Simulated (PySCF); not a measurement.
# CH₈B₃NS: core binding energies at several levels of theory

Aim: compute the core binding energies of CH₈B₃NS (`BN(B)BSC`) at several levels, and see how far they spread and what each costs.

Computed with PySCF 2.14.0, with density-fitted response routines of our own, on a single molecule in the gas phase. Atoms are numbered from 0 throughout.

## (1) The starting structure

14 atoms, charge 0, multiplicity 1; geometry from: GFN2-xTB. The atoms were then displaced at random by about 0.01 Å, so the start is not that level's minimum.

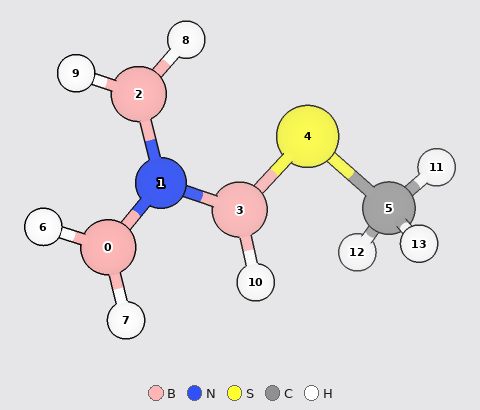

As it starts; boron pink, nitrogen blue, sulfur yellow, carbon grey, hydrogen white, atoms numbered.

## (2) Relaxing the molecule at PBE0-D3(BJ)/def2-SVP

Job settings and geometry (Å):

```
{"job": {"xc": "PBE0", "basis": "def2-SVP", "d3": "d3bj", "grid": 1, "shake": 0.01, "kind": "geom"}, "charge": 0, "multiplicity": 1}
B     -2.368760    -0.144570    -0.547220
N     -1.277630     0.052490     0.321550
B     -1.504900     0.361470     1.697930
B      0.096120    -0.082470    -0.218580
S      1.519080     0.194210     0.741310
C      2.841570    -0.107090    -0.478110
H     -3.463180     0.023220    -0.140330
H     -2.189760    -0.399110    -1.676440
H     -0.564860     0.472650     2.440180
H     -2.577130     0.499860     2.114310
H      0.204710    -0.394400    -1.325680
H      3.796380     0.017560     0.046930
H      2.736100     0.613450    -1.296850
H      2.745120    -1.122350    -0.846690
```

Run with:

```console
$ OMP_NUM_THREADS=1 python probes_run.py task.json out
```

This one command runs all jobs of the session in turn.

The log of the run:

```text
step   0  E = -569.88607512  max force = 0.030248
step   1  E = -569.89183802  max force = 0.006358
step   2  E = -569.89193219  max force = 0.001657
step   3  E = -569.89193946  max force = 0.001062
step   4  E = -569.89195835  max force = 0.000436
step   5  E = -569.89196094  max force = 0.000357
optimisation converged
```

Wall time 53 s (1 thread of Arm Neoverse N1, shared host); peak memory 0.49 GiB.

The steps of the relaxation:

| step | energy from step 0 (eV) | largest force component (eV/Å) |
| --- | --- | --- |
| 0 | 0.0000 | 1.5554 |
| 1 | -0.1568 | 0.3269 |
| 2 | -0.1594 | 0.0852 |
| 3 | -0.1596 | 0.0546 |
| 4 | -0.1601 | 0.0224 |
| 5 | -0.1602 | 0.0184 |

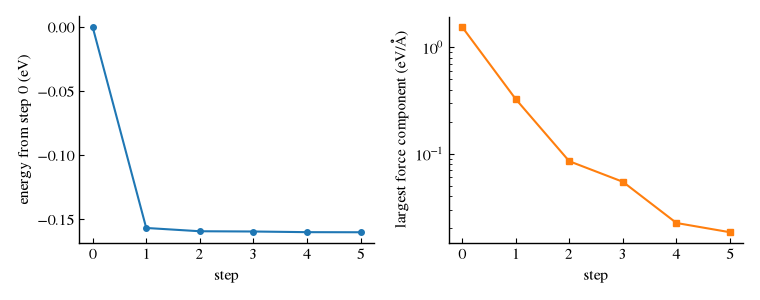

Energy and largest force along the relaxation.

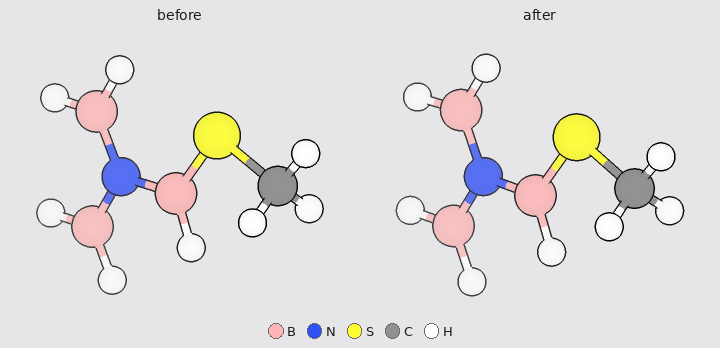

Before and after, at one scale.

Close pairs (by a distance rule), those that changed most:

| bond | before (Å) | after (Å) | change (Å) |
| --- | --- | --- | --- |
| B3–H10 | 1.155 | 1.207 | +0.052 |
| B2–H9 | 1.159 | 1.206 | +0.048 |
| B3–S4 | 1.739 | 1.785 | +0.047 |
| B0–H7 | 1.171 | 1.208 | +0.036 |
| B0–N1 | 1.409 | 1.438 | +0.030 |
| B0–H6 | 1.180 | 1.207 | +0.027 |
| N1–B3 | 1.482 | 1.458 | -0.024 |
| C5–H13 | 1.084 | 1.098 | +0.013 |

The end geometry stands in the next job.

| at the end point | value |
| --- | --- |
| rotational constants (GHz, main isotopes) | 7.282, 1.506, 1.258 |
| dipole moment (D) | 1.85 |

## (3) X-ray photoelectron lines: SCAN, X2C

Job settings and geometry (Å):

```
{"job": {"kind": "xps"}, "charge": 0, "multiplicity": 1}
B     -2.462032    -0.005414    -0.873335
N     -1.321041     0.167748    -0.015051
B     -1.526709     0.527760     1.362978
B      0.012795    -0.028733    -0.570596
S      1.486736     0.202930     0.409692
C      2.795644    -0.172229    -0.794098
H     -3.567121     0.154082    -0.416063
H     -2.299866    -0.305289    -2.031787
H     -0.575913     0.683058     2.090609
H     -2.651485     0.668323     1.775589
H      0.134160    -0.355726    -1.726010
H      3.752645    -0.097978    -0.261186
H      2.788764     0.551871    -1.618683
H      2.684761    -1.189849    -1.190073
```

Level: delta-SCF UKS SCAN, pcX-2 on the ionised atom, pcseg-1 elsewhere, spin-free X2C.

The log of the run:

```text
ground state, core basis on atom 0 (B), 159 functions
  cycle   1  E = -571.37435824  |g| = 3.93e-01
  cycle   2  E = -571.34090353  |g| = 5.47e-01
  cycle   3  E = -571.41289568  |g| = 9.81e-02
  cycle   4  E = -571.41500910  |g| = 3.45e-02
  cycle   5  E = -571.41531732  |g| = 1.22e-02
  cycle   6  E = -571.41536608  |g| = 3.04e-03
  cycle   7  E = -571.41536812  |g| = 8.84e-04
  cycle   8  E = -571.41536803  |g| = 3.42e-04
  E(ground) = -571.44005469 Eh
hole in B 1s of atom 0
  cycle   1  E = -563.79168268  |g| = 1.15e+00
  cycle   2  E = -561.90225535  |g| = 1.91e+00
  cycle   3  E = -563.96846154  |g| = 5.67e-01
  cycle   4  E = -564.08432467  |g| = 4.11e-01
  cycle   5  E = -564.19407059  |g| = 1.51e-01
  cycle   6  E = -564.21137969  |g| = 7.77e-02
  cycle   7  E = -564.21426156  |g| = 5.12e-02
  cycle   8  E = -564.21609367  |g| = 2.39e-02
  cycle   9  E = -564.21655018  |g| = 1.76e-02
  cycle  10  E = -564.21678566  |g| = 5.64e-03
  cycle  11  E = -564.21681734  |g| = 2.04e-03
  cycle  12  E = -564.21682019  |g| = 1.93e-03
  cycle  13  E = -564.21682271  |g| = 4.78e-04
  E(ion) = -564.24188221 Eh   <S^2> = 1.0629   hole on atom = 1.000   binding energy = 195.872 eV
ground state, core basis on atom 1 (N), 159 functions
  cycle   1  E = -571.43495379  |g| = 7.18e-02
  cycle   2  E = -571.43494907  |g| = 9.80e-03
  cycle   3  E = -571.43490538  |g| = 1.52e-02
  cycle   4  E = -571.43497807  |g| = 2.56e-03
  cycle   5  E = -571.43497828  |g| = 3.48e-04
  E(ground) = -571.45637400 Eh
hole in N 1s of atom 1
  cycle   1  E = -555.83649498  |g| = 1.87e+00
  cycle   2  E = -554.86042434  |g| = 2.22e+00
  cycle   3  E = -556.40013320  |g| = 5.32e-01
  cycle   4  E = -556.40040728  |g| = 4.73e-01
  cycle   5  E = -556.55049723  |g| = 8.15e-02
  cycle   6  E = -556.55388659  |g| = 2.56e-02
  cycle   7  E = -556.55420484  |g| = 1.16e-02
  cycle   8  E = -556.55428020  |g| = 2.22e-03
  cycle   9  E = -556.55428261  |g| = 8.96e-04
  cycle  10  E = -556.55428336  |g| = 2.76e-04
  E(ion) = -556.57382766 Eh   <S^2> = 0.7655   hole on atom = 1.000   binding energy = 404.975 eV
ground state, core basis on atom 3 (B), 159 functions
  cycle   1  E = -571.41646168  |g| = 5.53e-02
  cycle   2  E = -571.41590211  |g| = 5.46e-02
  cycle   3  E = -571.41668875  |g| = 2.01e-02
  cycle   4  E = -571.41680575  |g| = 7.33e-03
  cycle   5  E = -571.41681956  |g| = 1.17e-03
  cycle   6  E = -571.41682049  |g| = 2.55e-04
  E(ground) = -571.44142413 Eh
hole in B 1s of atom 3
  cycle   1  E = -563.77578350  |g| = 1.18e+00
  cycle   2  E = -562.05766637  |g| = 2.04e+00
  cycle   3  E = -564.08972479  |g| = 4.24e-01
  cycle   4  E = -564.10310071  |g| = 3.94e-01
  cycle   5  E = -564.18350689  |g| = 1.71e-01
  cycle   6  E = -564.20389292  |g| = 2.95e-02
  cycle   7  E = -564.20436402  |g| = 2.14e-02
  cycle   8  E = -564.20474225  |g| = 7.91e-03
  cycle   9  E = -564.20482894  |g| = 6.96e-03
  cycle  10  E = -564.20488394  |g| = 3.81e-03
  cycle  11  E = -564.20489934  |g| = 1.46e-03
  cycle  12  E = -564.20490133  |g| = 4.23e-04
  E(ion) = -564.23017604 Eh   <S^2> = 0.8394   hole on atom = 1.000   binding energy = 196.228 eV
ground state, core basis on atom 4 (S), 170 functions
  cycle   1  E = -571.57125540  |g| = 4.05e-01
  cycle   2  E = -571.57121959  |g| = 3.51e-02
  cycle   3  E = -571.57081030  |g| = 4.95e-02
  cycle   4  E = -571.57150380  |g| = 5.72e-03
  cycle   5  E = -571.57150796  |g| = 1.75e-03
  cycle   6  E = -571.57150750  |g| = 3.86e-04
  E(ground) = -571.58056310 Eh
hole in S 1s of atom 4
  cycle   1  E = -479.33024196  |g| = 5.08e+00
  cycle   2  E = -477.57211046  |g| = 2.60e+00
  cycle   3  E = -466.20065568  |g| = 3.10e+00
  cycle   4  E = -480.49089785  |g| = 3.10e-01
  cycle   5  E = -480.49224240  |g| = 3.31e-01
  cycle   6  E = -480.54949233  |g| = 6.47e-02
  cycle   7  E = -480.55116239  |g| = 2.58e-02
  cycle   8  E = -480.55146532  |g| = 7.04e-03
  cycle   9  E = -480.55148936  |g| = 2.20e-03
  cycle  10  E = -480.55149156  |g| = 5.02e-04
  cycle  11  E = -480.55149153  |g| = 1.77e-04
  E(ion) = -480.55182532 Eh   <S^2> = 0.7515   hole on atom = 1.000   binding energy = 2477.018 eV
hole in S 2p of atom 4
  cycle   1  E = -564.88297589  |g| = 1.52e+00
  cycle   2  E = -562.85090544  |g| = 1.85e+00
  cycle   3  E = -562.91571894  |g| = 1.44e+00
  cycle   4  E = -565.30998201  |g| = 1.90e-01
  cycle   5  E = -565.32327216  |g| = 1.07e-01
  cycle   6  E = -565.32844753  |g| = 5.88e-02
  cycle   7  E = -565.32994907  |g| = 2.03e-02
  cycle   8  E = -565.33016194  |g| = 4.62e-03
  cycle   9  E = -565.33017303  |g| = 2.22e-03
  cycle  10  E = -565.33017593  |g| = 9.28e-04
  cycle  11  E = -565.33017762  |g| = 3.73e-04
  E(ion) = -565.34534204 Eh   <S^2> = 0.7549   hole on atom = 1.001   binding energy = 169.669 eV
  2p3/2 = 169.118 eV   2p1/2 = 170.355 eV
ground state, core basis on atom 5 (C), 159 functions
  cycle   1  E = -571.42271923  |g| = 6.41e-02
  cycle   2  E = -571.42215299  |g| = 5.40e-02
  cycle   3  E = -571.42276383  |g| = 2.86e-02
  cycle   4  E = -571.42300971  |g| = 5.97e-03
  cycle   5  E = -571.42301697  |g| = 8.17e-04
  cycle   6  E = -571.42301751  |g| = 1.09e-04
  E(ground) = -571.44586094 Eh
hole in C 1s of atom 5
  cycle   1  E = -560.13911496  |g| = 1.50e+00
  cycle   2  E = -558.17267598  |g| = 2.20e+00
  cycle   3  E = -560.37585521  |g| = 6.73e-01
  cycle   4  E = -560.63888041  |g| = 3.44e-01
  cycle   5  E = -560.70251933  |g| = 1.33e-01
  cycle   6  E = -560.70980548  |g| = 5.84e-02
  cycle   7  E = -560.71130043  |g| = 1.44e-02
  cycle   8  E = -560.71140235  |g| = 5.62e-03
  cycle   9  E = -560.71142302  |g| = 2.08e-03
  cycle  10  E = -560.71142647  |g| = 1.26e-03
  cycle  11  E = -560.71142843  |g| = 3.48e-04
  E(ion) = -560.73502914 Eh   <S^2> = 0.7734   hole on atom = 1.000   binding energy = 291.457 eV
```

Run time: 67 s. Hardware: 1 thread of Arm Neoverse N1, shared host; peak memory 0.65 GiB.

The holes in one table. −ε is the ground-state orbital energy:

| hole | stands for | environment | ΔSCF (eV; 2p as the shell's mean) | −ε (eV) | ⟨S²⟩ |
| --- | --- | --- | --- | --- | --- |
| B1s on B0 | B0, B2 | boron bonded to N, 2 H | 195.87 (doubtful) | 180.5 | 1.063 |
| N1s on N1 | N1 | nitrogen bonded to 3 B | 404.97 | 386.3 | 0.766 |
| B1s on B3 | B3 | boron bonded to N, S, H | 196.23 | 181.0 | 0.839 |
| S1s on S4 | S4 | sulfur bonded to C, B | 2477.02 | 2415.0 | 0.751 |
| S2p on S4 | S4 | sulfur bonded to C, B | 169.53 | 158.2 | 0.755 |
| C1s on C5 | C5 | methyl carbon bonded to S | 291.46 | 274.7 | 0.773 |

Each hole run stands for the others of its class of like atoms.

Doubtful: the ion did not converge, its hole moved, or its ⟨S²⟩ is well above 0.75. Rows just under that mark are hardly safer.

With the spin-orbit splitting: S4 2p3/2 169.12, 2p1/2 170.35 eV. The table gives each 2p level as the mean over the whole 2p shell (two parts 2p3/2, one part 2p1/2), which differs a little from the single hole in the log.

## (4) Core holes by ΔSCF: B3LYP, X2C

The job, as its differences from that of step 3:

```diff
@@ -1,2 +1,2 @@
-{"job": {"kind": "xps"}, "charge": 0, "multiplicity": 1}
+{"job": {"kind": "xps", "xc": "B3LYP"}, "charge": 0, "multiplicity": 1}
 B     -2.462032    -0.005414    -0.873335
```

Method: delta-SCF UKS B3LYP, pcX-2 on the ionised atom, pcseg-1 elsewhere, spin-free X2C.

The log of the run:

```text
ground state, core basis on atom 0 (B), 159 functions
  cycle   1  E = -571.50980900  |g| = 3.17e-01
  cycle   2  E = -571.49932644  |g| = 4.06e-01
  cycle   3  E = -571.53601785  |g| = 6.88e-02
  cycle   4  E = -571.53694080  |g| = 2.54e-02
  cycle   5  E = -571.53711425  |g| = 7.16e-03
  cycle   6  E = -571.53713141  |g| = 1.59e-03
  cycle   7  E = -571.53713198  |g| = 2.96e-04
  E(ground) = -571.53735533 Eh
hole in B 1s of atom 0
  cycle   1  E = -563.89912148  |g| = 1.16e+00
  cycle   2  E = -562.18366550  |g| = 1.84e+00
  cycle   3  E = -564.10627027  |g| = 5.36e-01
  cycle   4  E = -564.29600652  |g| = 1.99e-01
  cycle   5  E = -564.31435739  |g| = 1.18e-01
  cycle   6  E = -564.32223742  |g| = 3.14e-02
  cycle   7  E = -564.32287013  |g| = 1.60e-02
  cycle   8  E = -564.32312793  |g| = 7.20e-03
  cycle   9  E = -564.32334641  |g| = 5.39e-03
  cycle  10  E = -564.32351340  |g| = 4.90e-03
  cycle  11  E = -564.32353138  |g| = 2.57e-03
  cycle  12  E = -564.32353645  |g| = 8.12e-04
  cycle  13  E = -564.32353575  |g| = 5.24e-04
  cycle  14  E = -564.32353588  |g| = 9.54e-05
  E(ion) = -564.32371491 Eh   <S^2> = 0.9145   hole on atom = 1.000   binding energy = 196.293 eV
ground state, core basis on atom 1 (N), 159 functions
  cycle   1  E = -571.55225028  |g| = 5.41e-02
  cycle   2  E = -571.55210551  |g| = 3.30e-02
  cycle   3  E = -571.55217883  |g| = 2.82e-02
  cycle   4  E = -571.55234595  |g| = 1.92e-03
  cycle   5  E = -571.55234762  |g| = 2.80e-04
  E(ground) = -571.55264578 Eh
hole in N 1s of atom 1
  cycle   1  E = -555.96487352  |g| = 1.88e+00
  cycle   2  E = -555.24430036  |g| = 2.12e+00
  cycle   3  E = -556.60112385  |g| = 3.90e-01
  cycle   4  E = -556.62683574  |g| = 2.72e-01
  cycle   5  E = -556.67497533  |g| = 4.71e-02
  cycle   6  E = -556.67608397  |g| = 7.05e-03
  cycle   7  E = -556.67610798  |g| = 3.40e-03
  cycle   8  E = -556.67611358  |g| = 1.01e-03
  cycle   9  E = -556.67611515  |g| = 2.75e-04
  E(ion) = -556.67628845 Eh   <S^2> = 0.7587   hole on atom = 1.000   binding energy = 404.806 eV
ground state, core basis on atom 3 (B), 159 functions
  cycle   1  E = -571.53776381  |g| = 4.36e-02
  cycle   2  E = -571.53752361  |g| = 4.59e-02
  cycle   3  E = -571.53795065  |g| = 1.18e-02
  cycle   4  E = -571.53797655  |g| = 4.10e-03
  cycle   5  E = -571.53798068  |g| = 4.84e-04
  E(ground) = -571.53798583 Eh
hole in B 1s of atom 3
  cycle   1  E = -563.88089307  |g| = 1.18e+00
  cycle   2  E = -562.56997707  |g| = 1.86e+00
  cycle   3  E = -564.17304163  |g| = 4.62e-01
  cycle   4  E = -564.25131165  |g| = 3.23e-01
  cycle   5  E = -564.31275779  |g| = 8.26e-02
  cycle   6  E = -564.31574955  |g| = 2.26e-02
  cycle   7  E = -564.31602480  |g| = 5.88e-03
  cycle   8  E = -564.31607235  |g| = 2.63e-03
  cycle   9  E = -564.31609821  |g| = 1.99e-03
  cycle  10  E = -564.31611599  |g| = 1.11e-03
  cycle  11  E = -564.31611987  |g| = 4.51e-04
  E(ion) = -564.31608389 Eh   <S^2> = 0.7864   hole on atom = 1.000   binding energy = 196.518 eV
ground state, core basis on atom 4 (S), 170 functions
  cycle   1  E = -571.67843412  |g| = 2.23e-01
  cycle   2  E = -571.67855628  |g| = 3.74e-02
  cycle   3  E = -571.67859891  |g| = 2.19e-02
  cycle   4  E = -571.67868503  |g| = 4.32e-03
  cycle   5  E = -571.67868767  |g| = 1.18e-03
  cycle   6  E = -571.67868911  |g| = 1.59e-04
  E(ground) = -571.67879336 Eh
hole in S 1s of atom 4
  cycle   1  E = -479.51903010  |g| = 5.14e+00
  cycle   2  E = -479.80012399  |g| = 2.20e+00
  cycle   3  E = -480.33266477  |g| = 8.85e-01
  cycle   4  E = -480.68128903  |g| = 3.02e-01
  cycle   5  E = -480.72042713  |g| = 1.33e-01
  cycle   6  E = -480.72793016  |g| = 2.43e-02
  cycle   7  E = -480.72812571  |g| = 1.29e-02
  cycle   8  E = -480.72821091  |g| = 1.10e-03
  cycle   9  E = -480.72821083  |g| = 4.70e-04
  E(ion) = -480.72838372 Eh   <S^2> = 0.7515   hole on atom = 1.000   binding energy = 2474.887 eV
hole in S 2p of atom 4
  cycle   1  E = -565.01865084  |g| = 1.52e+00
  cycle   2  E = -564.95577728  |g| = 1.25e+00
  cycle   3  E = -565.42270155  |g| = 2.31e-01
  cycle   4  E = -565.44524812  |g| = 1.29e-01
  cycle   5  E = -565.45205931  |g| = 4.42e-02
  cycle   6  E = -565.45293692  |g| = 7.27e-03
  cycle   7  E = -565.45296261  |g| = 1.68e-03
  cycle   8  E = -565.45296378  |g| = 6.05e-04
  cycle   9  E = -565.45296537  |g| = 1.96e-04
  E(ion) = -565.45320658 Eh   <S^2> = 0.7529   hole on atom = 1.001   binding energy = 169.407 eV
  2p3/2 = 168.904 eV   2p1/2 = 170.128 eV
ground state, core basis on atom 5 (C), 159 functions
  cycle   1  E = -571.54225963  |g| = 4.23e-02
  cycle   2  E = -571.54222580  |g| = 1.74e-02
  cycle   3  E = -571.54223259  |g| = 1.66e-02
  cycle   4  E = -571.54231115  |g| = 1.95e-03
  cycle   5  E = -571.54231172  |g| = 4.40e-04
  E(ground) = -571.54239096 Eh
hole in C 1s of atom 5
  cycle   1  E = -560.26529269  |g| = 1.51e+00
  cycle   2  E = -559.45059725  |g| = 1.89e+00
  cycle   3  E = -560.77780358  |g| = 3.20e-01
  cycle   4  E = -560.81879849  |g| = 1.41e-01
  cycle   5  E = -560.82833712  |g| = 5.87e-02
  cycle   6  E = -560.82982344  |g| = 1.12e-02
  cycle   7  E = -560.82988797  |g| = 2.97e-03
  cycle   8  E = -560.82989515  |g| = 1.49e-03
  cycle   9  E = -560.82989718  |g| = 4.79e-04
  E(ion) = -560.83010964 Eh   <S^2> = 0.7620   hole on atom = 1.000   binding energy = 291.496 eV
```

It took 81 s on 1 thread of Arm Neoverse N1, shared host; peak memory 0.66 GiB.

The holes in one table. −ε is the ground-state orbital energy:

| hole | stands for | environment | ΔSCF (eV; 2p as the shell's mean) | −ε (eV) | ⟨S²⟩ |
| --- | --- | --- | --- | --- | --- |
| B1s on B0 | B0, B2 | boron bonded to N, 2 H | 196.29 (doubtful) | 184.1 | 0.914 |
| N1s on N1 | N1 | nitrogen bonded to 3 B | 404.81 | 390.0 | 0.759 |
| B1s on B3 | B3 | boron bonded to N, S, H | 196.52 | 184.6 | 0.786 |
| S1s on S4 | S4 | sulfur bonded to C, B | 2474.89 | 2425.2 | 0.752 |
| S2p on S4 | S4 | sulfur bonded to C, B | 169.31 | 160.4 | 0.753 |
| C1s on C5 | C5 | methyl carbon bonded to S | 291.50 | 278.0 | 0.762 |

Each hole run stands for the others of its class of like atoms.

Doubtful: the ion did not converge, its hole moved, or its ⟨S²⟩ is well above 0.75.

With the spin-orbit splitting: S4 2p3/2 168.90, 2p1/2 170.13 eV. The table gives each 2p level as the mean over the whole 2p shell (two parts 2p3/2, one part 2p1/2), which differs a little from the single hole in the log.

(Part 1 of 4 ends here.)
